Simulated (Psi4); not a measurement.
Geometry relaxation of GeH2 (charge +1) (part 1 of 4)

The run: geometry relaxation of GeH2, charge +1, multiplicity 2. Method and program: PBE/def2-SVPD, UKS (Psi4 1.11).

The geometry was optimised with PBE/def2-SVPD.

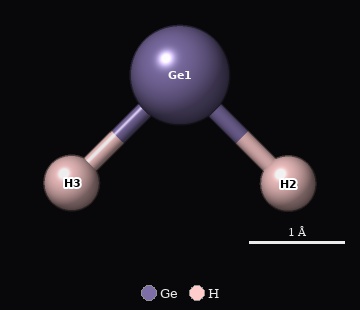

Fig. 1: The input geometry (ball-and-stick view, seen on its broad side; atoms are numbered from 1 in the order of the input). Sticks mark near contacts.

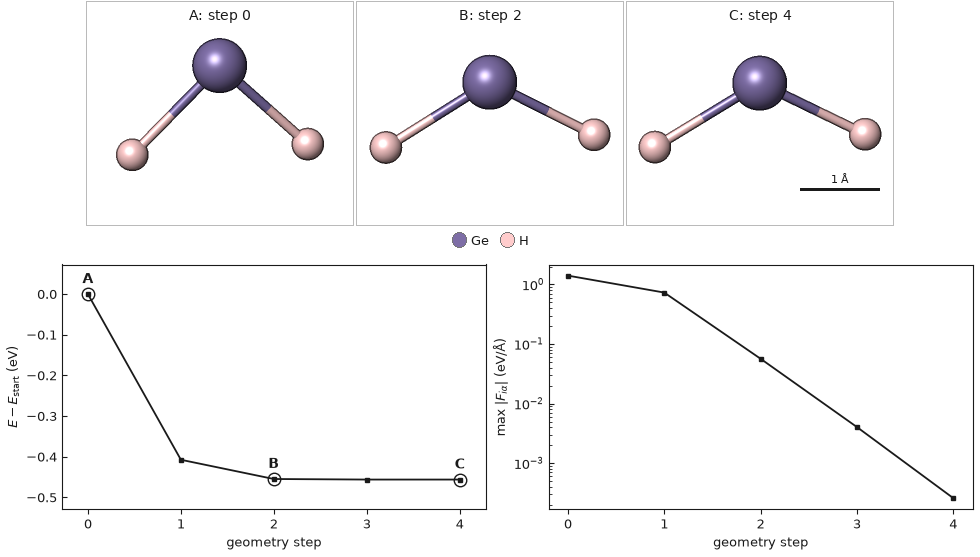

Fig. 2: Frames of the relaxation (ball-and-stick view, seen at a tilt) above the curves, on which the letters mark them (steps are counted from 0).

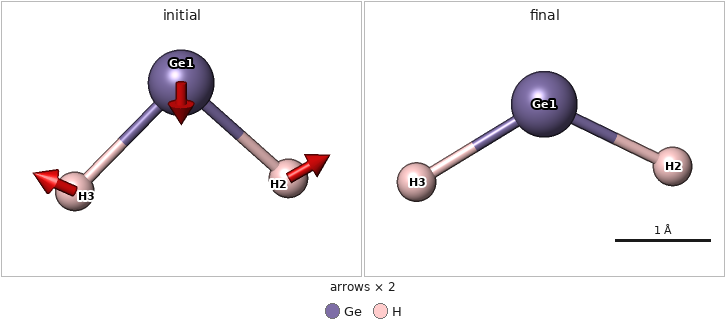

Fig. 3: Before (left) and after (right) the relaxation, at one scale (ball-and-stick view, seen at a tilt). The red arrows give the displacements, magnified 2 times. The largest moves after the best rigid fit, 0.26 Å, are those of H2 and H3. Largest moves by element: H 0.26 Å, Ge 0.24 Å. Among the contacts that change: Ge1–H2 1.613 → 1.575 Å. Among the angles that change: H2–Ge1–H3 90.0° → 120.4°. After 4 geometry steps the energy has fallen by 0.456 eV. Largest force component: 1.4 eV/Å at the start, 0.00026 eV/Å at the end. (Atoms are counted from 1 in the order of the input.)

The input that produced these results follows, with the program's output.

## Input file (run.py)
```python
import psi4

psi4.set_memory(1600000000)
psi4.set_num_threads(1)
psi4.set_output_file('psi4.out', False)

molecule = psi4.geometry("""
1 2
Ge
H 1 1.613147
H 1 1.613147 2 89.99193
symmetry c1
""")

psi4.set_options({
    'reference': 'uks',
    'geom_maxiter': 50,
})

result = psi4.optimize("pbe/def2-SVPD", molecule=molecule)
print(f'total energy {result:.8f} hartree = {result * 27.211386:.5f} eV')
print(molecule.to_string(dtype='xyz', units='Angstrom'))
```

Launch command:
```bash
python run.py
```

## The program's output
```
Psi4 1.11 release

gradient() will perform analytic gradient computation.

   => Loading Basis Set <=

    Name: DEF2-SVPD
    Role: ORBITAL
    Keyword: BASIS

         ---------------------------------------------------------
                                   SCF
                              UKS Reference
                        1 Threads,   1525 MiB Core
         ---------------------------------------------------------

  ==> Geometry <==

    Molecular point group: c1
    Full point group: C2v

    Geometry (in Angstrom), charge = 1, multiplicity = 2:

       Center              X                  Y                   Z               Mass
    ------------   -----------------  -----------------  -----------------  -----------------
         GE           0.000000000000     0.000000000000    -0.030279745132    73.921177761000
         H            0.000000000000    -1.140586849536     1.110467765176     1.007825032230
         H            0.000000000000     1.140586849536     1.110467765176     1.007825032230

  Running in c1 symmetry.

  Rotational constants: A =      6.60216  B =      6.42872  C =      3.25714 [cm^-1]
  Rotational constants: A = 197927.69939  B = 192728.23424  C =  97646.68274 [MHz]
  Nuclear repulsion =   21.226554450016778

  Charge       = 1
  Multiplicity = 2
  Electrons    = 33
  Nalpha       = 17
  Nbeta        = 16

  ==> Algorithm <==

  SCF Algorithm Type is DF.
  DIIS enabled.
  MOM disabled.
  Fractional occupation disabled.
  Guess Type is SAD.
  Energy threshold   = 1.00e-08
  Density threshold  = 1.00e-08
  Integral threshold = 1.00e-12

  ==> Primary Basis <==

  Basis Set: DEF2-SVPD
    Blend: DEF2-SVPD
    Number of shells: 22
    Number of basis functions: 54
    Number of Cartesian functions: 58
    Spherical Harmonics?: true
    Max angular momentum: 2

  ==> DFT Potential <==

   => LibXC <=

    Version 7.1.2

   => Composite Functional: PBE <=

    PBE GGA Exchange-Correlation Functional

    Deriv               =              1
    GGA                 =           TRUE
    Meta                =          FALSE

    Exchange Hybrid     =          FALSE
    MP2 Hybrid          =          FALSE

   => Exchange Functionals <=

    1.0000     XC_GGA_X_PBE

   => Correlation Functionals <=

    1.0000     XC_GGA_C_PBE

   => LibXC Density Thresholds  <==

    XC_GGA_C_PBE:  1.00E-12
    XC_GGA_X_PBE:  1.00E-15

   => Molecular Quadrature <=

    Radial Scheme          =       TREUTLER
    Pruning Scheme         =           NONE
    Nuclear Scheme         =       TREUTLER

    Blocking Scheme        =         OCTREE
    BS radius alpha        =              1
    Pruning alpha          =              1
    Radial Points          =             75
    Spherical Points       =            302
    Total Points           =          66045
    Total Blocks           =            551
    Max Points             =            256
    Max Functions          =             54
    Weights Tolerance      =       1.00E-15

   => Loading Basis Set <=

    Name: (DEF2-SVPD AUX)
    Role: JKFIT
    Keyword: DF_BASIS_SCF

  ==> Integral Setup <==

  DFHelper Memory: AOs need 0.008 GiB; user supplied 1.025 GiB.
  SCF_SUBTYPE=INCORE selected. In-core MEM_DF algorithm will be used.
  Using in-core AOs.

  ==> MemDFJK: Density-Fitted J/K Matrices <==

    J tasked:                   Yes
    K tasked:                    No
    wK tasked:                   No
    Memory [MiB]:              1049
    Algorithm:                 Core
    Schwarz Cutoff:           1E-12
    Mask sparsity (%):       0.0000
    Fitting Condition:        1E-10

   => Auxiliary Basis Set <=

  Basis Set: (DEF2-SVPD AUX)
    Blend: DEF2-UNIVERSAL-JKFIT
    Number of shells: 72
    Number of basis functions: 302
    Number of Cartesian functions: 411
    Spherical Harmonics?: true
    Max angular momentum: 5

  Cached 100.0% of DFT collocation blocks in 0.093 [GiB].

  Minimum eigenvalue in the overlap matrix is 1.9648483953E-03.
  Reciprocal condition number of the overlap matrix is 4.1969783709E-04.
    Using symmetric orthogonalization.

  ==> Pre-Iterations <==

  SCF Guess: Superposition of Atomic Densities via on-the-fly atomic UHF (no occupation information).

   -------------------------
    Irrep   Nso     Nmo
   -------------------------
     A         54      54
   -------------------------
    Total      54      54
   -------------------------

  ==> Iterations <==

                           Total Energy        Delta E     RMS |[F,P]|

   @DF-UKS iter SAD: -2074.27448899996125   -2.07427e+03   0.00000e+00
   @DF-UKS iter   1: -2076.01654548791657   -1.74206e+00   4.38087e-02 DIIS/ADIIS
   @DF-UKS iter   2: -2073.23619952669469    2.78035e+00   9.34873e-02 DIIS/ADIIS
   @DF-UKS iter   3: -2077.11361799825590   -3.87742e+00   1.41703e-02 DIIS/ADIIS
   @DF-UKS iter   4: -2077.21143406221745   -9.78161e-02   1.71884e-03 DIIS/ADIIS
   @DF-UKS iter   5: -2077.21320144531637   -1.76738e-03   3.71441e-04 DIIS/ADIIS
   @DF-UKS iter   6: -2077.21349638216816   -2.94937e-04   1.50143e-05 DIIS
   @DF-UKS iter   7: -2077.21349709061406   -7.08446e-07   4.12764e-06 DIIS
   @DF-UKS iter   8: -2077.21349715277847   -6.21644e-08   5.88985e-07 DIIS
   @DF-UKS iter   9: -2077.21349715512952   -2.35104e-09   1.08354e-07 DIIS
   @DF-UKS iter  10: -2077.21349715516862   -3.91083e-11   9.66674e-09 DIIS
  Energy and wave function converged.

  ==> Post-Iterations <==

   Electrons on quadrature grid:
      Nalpha   =   17.0000029257 ; deviation = 2.926e-06
      Nbeta    =   16.0000017223 ; deviation = 1.722e-06
      Ntotal   =   33.0000046481 ; deviation = 4.648e-06

   @Spin Contamination Metric:   2.323212716E-03
   @S^2 Expected:                7.500000000E-01
   @S^2 Observed:                7.523232127E-01
   @S   Expected:                5.000000000E-01
   @S   Observed:                5.000000000E-01

    Orbital Energies [Eh]
    ---------------------

    Alpha Occupied:

       1A   -397.359516     2A    -49.489158     3A    -44.119114
       4A    -44.116006     5A    -44.114261     6A     -6.308180
       7A     -4.534619     8A     -4.523426     9A     -4.518284
      10A     -1.436400    11A     -1.434254    12A     -1.429771
      13A     -1.423839    14A     -1.421478    15A     -0.771381
      16A     -0.561597    17A     -0.529489

    Alpha Virtual:

      18A     -0.419292    19A     -0.261734    20A     -0.221916
      21A     -0.146431    22A     -0.134942    23A     -0.126235
      24A     -0.118893    25A     -0.057997    26A     -0.054379
      27A     -0.013247    28A     -0.003065    29A      0.035937
      30A      0.069260    31A      0.069685    32A      0.078908
      33A      0.108530    34A      0.124686    35A      0.207807
      36A      0.235740    37A      0.236287    38A      0.237456
      39A      0.268895    40A      0.346881    41A      0.402969
      42A      0.598166    43A      0.654079    44A      1.261587
      45A      1.350981    46A      1.369602    47A      1.427797
      48A      1.565821    49A      1.606928    50A      2.055177
      51A      2.061983    52A      2.096035    53A      2.131645
      54A      2.236808

    Beta Occupied:

       1A   -397.358372     2A    -49.488783     3A    -44.118751
       4A    -44.114481     5A    -44.113858     6A     -6.306658
       7A     -4.533164     8A     -4.520397     9A     -4.517445
      10A     -1.433219    11A     -1.429939    12A     -1.428235
      13A     -1.420016    14A     -1.418125    15A     -0.749347
      16A     -0.541345

    Beta Virtual:

      17A     -0.476799    18A     -0.401971    19A     -0.232374
      20A     -0.201454    21A     -0.133999    22A     -0.113088
      23A     -0.112029    24A     -0.101565    25A     -0.044946
      26A     -0.034540    27A      0.003871    28A      0.014378
      29A      0.052917    30A      0.081730    31A      0.090027
      32A      0.093361    33A      0.121205    34A      0.133594
      35A      0.222472    36A      0.248342    37A      0.248650
      38A      0.268287    39A      0.300372    40A      0.369075
      41A      0.426721    42A      0.620690    43A      0.678484
      44A      1.293858    45A      1.380507    46A      1.399220
      47A      1.458665    48A      1.595987    49A      1.636010
      50A      2.068384    51A      2.073972    52A      2.112844
      53A      2.145745    54A      2.256222

    Final Occupation by Irrep:
              A
    DOCC [    16 ]
    SOCC [     1 ]
    NA   [    17 ]
    NB   [    16 ]

  @DF-UKS Final Energy: -2077.21349715516862

   => Energetics <=

    Nuclear Repulsion Energy =             21.2265544500167778
    One-Electron Energy =               -2925.9927761022763661
    Two-Electron Energy =                 906.6473429319685238
    DFT Exchange-Correlation Energy =     -79.0946184348779013
    Empirical Dispersion Energy =           0.0000000000000000
    VV10 Nonlocal Energy =                  0.0000000000000000
    Total Energy =                      -2077.2134971551686249

  UHF NO Occupations:
  HONO-2 :   15  A 1.9995321
  HONO-1 :   16  A 1.9993580
  HONO-0 :   17  A 1.0000000
  LUNO+0 :   18  A 0.0006420
  LUNO+1 :   19  A 0.0004679
  LUNO+2 :   20  A 0.0000254
  LUNO+3 :   21  A 0.0000183

Computation Completed

Properties will be evaluated at   0.000000,   0.000000,   0.000000 [a0]

Properties computed using the SCF density matrix

 Multipole Moments:

 ------------------------------------------------------------------------------------
     Multipole            Electronic (a.u.)      Nuclear  (a.u.)        Total (a.u.)
 ------------------------------------------------------------------------------------

 L = 1.  Multiply by 2.5417464519 to convert [e a0] to [Debye]
 Dipole X            :          0.0000000            0.0000000            0.0000000
 Dipole Y            :          0.0000001            0.0000000            0.0000001
 Dipole Z            :         -2.2650857            2.3659063            0.1008206
 Magnitude           :                                                    0.1008206

 ------------------------------------------------------------------------------------

	total time  =          2 seconds =       0.03 minutes

         ------------------------------------------------------------
                                   SCF GRAD
         ------------------------------------------------------------

  ==> Geometry <==

    Molecular point group: c1
    Full point group: C2v

    Geometry (in Angstrom), charge = 1, multiplicity = 2:

       Center              X                  Y                   Z               Mass
    ------------   -----------------  -----------------  -----------------  -----------------
         GE           0.000000000000     0.000000000000    -0.030279745132    73.921177761000
         H            0.000000000000    -1.140586849536     1.110467765176     1.007825032230
         H            0.000000000000     1.140586849536     1.110467765176     1.007825032230

  Nuclear repulsion =   21.226554450016778

  ==> Basis Set <==

  Basis Set: DEF2-SVPD
    Blend: DEF2-SVPD
    Number of shells: 22
    Number of basis functions: 54
    Number of Cartesian functions: 58
    Spherical Harmonics?: true
    Max angular momentum: 2

  ==> DFJKGrad: Density-Fitted SCF Gradients <==

    Gradient:                    1
    J tasked:                  Yes
    K tasked:                   No
    wK tasked:                  No
    Integrals threads:           1
    Memory [MiB]:             1144
    Schwarz Cutoff:          1E-12
    Fitting Condition:       1E-10

   => Auxiliary Basis Set <=

  Basis Set: (DEF2-SVPD AUX)
    Blend: DEF2-UNIVERSAL-JKFIT
    Number of shells: 72
    Number of basis functions: 302
    Number of Cartesian functions: 411
    Spherical Harmonics?: true
    Max angular momentum: 5

   => Molecular Quadrature <=

    Radial Scheme          =       TREUTLER
    Pruning Scheme         =           NONE
    Nuclear Scheme         =       TREUTLER

    Blocking Scheme        =         OCTREE
    BS radius alpha        =              1
    Pruning alpha          =              1
    Radial Points          =             75
    Spherical Points       =            302
    Total Points           =          66045
    Total Blocks           =            551
    Max Points             =            256
    Max Functions          =             54
    Weights Tolerance      =       1.00E-15

  -Total Gradient:
     Atom            X                  Y                   Z
    ------   -----------------  -----------------  -----------------
       1       -0.000000000011    -0.000000000786    -0.035864363170
       2        0.000000000004     0.012766282453     0.017927803543
       3        0.000000000003    -0.012766281665     0.017927804866

	total time  =          0 seconds =       0.00 minutes

    			-----------------------------------------

    			 OPTKING 3.0: for geometry optimizations

    			        with contributions from

    			-----------------------------------------

	                            ===> Fragment 1 <==

	 Z (Atomic Numbers)          Masses                          Geom
	      32.000000            73.921178          0.00000000  0.00000000 -0.05722043
	       1.000000             1.007825          0.00000000 -2.15539677  2.09847995
	       1.000000             1.007825          0.00000000  2.15539677  2.09847995

	 - Coordinate -           - BOHR/RAD -       - ANG/DEG -
	 R(1,2)           =         3.048406           1.613147
	 R(1,3)           =         3.048406           1.613147
	 B(2,1,3)         =         1.570655          89.991930

	        --- Internal Coordinate Step in ANG or DEG, aJ/ANG or AJ/DEG ---
	-------------------------------------------------------------------------------
	           Coordinate      Previous         Force          Change          New
	           ----------      --------        ------          ------        ------
	               R(1,2)       1.61315       -0.03010       -0.01278       1.60036
	               R(1,3)       1.61315       -0.03010       -0.01278       1.60036
	             B(2,1,3)      89.99193        0.00503       20.60695     110.59888
	-------------------------------------------------------------------------------

	                                 ==> Convergence Check <==

	Measures of convergence in internal coordinates in au.

	Criteria marked as inactive (o), active & met (*), and active & unmet ( ).

	----------------------------------------------------------------------------------------------~
	   Step    Total Energy     Delta E     Max Force     RMS Force      Max Disp      RMS Disp   ~
	----------------------------------------------------------------------------------------------~
	  Convergence Criteria     1.00e-06 *    3.00e-04 *             o    1.20e-03 *             o~
	----------------------------------------------------------------------------------------------~
	     1   -2077.21349716   -2.08e+03      6.62e-02      3.83e-02 o    3.60e-01      2.09e-01 o  ~
	----------------------------------------------------------------------------------------------

Next Geometry in Ang
	Fragment 1 (Ang)

	   Ge   0.0000000000   0.0000000015   0.1228401801
	    H   0.0000000000  -1.3157213217   1.0339078033
	    H   0.0000000000   1.3157213202   1.0339078018

    Structure for next step:
    Molecular point group: c1
    Full point group: Cs

    Geometry (in Angstrom), charge = 1, multiplicity = 2:

    GE
    H             1    1.600365
    H             1    1.600365      2  110.598882

gradient() will perform analytic gradient computation.

  ==> Geometry <==

    Molecular point group: c1
    Full point group: Cs

    Geometry (in Angstrom), charge = 1, multiplicity = 2:
```

The Psi4 run behind this (3 atoms in its input) took 9 s of wall time on one thread of AMD EPYC 9R45 (Zen 5). The host was shared with other jobs, which can slow a run.
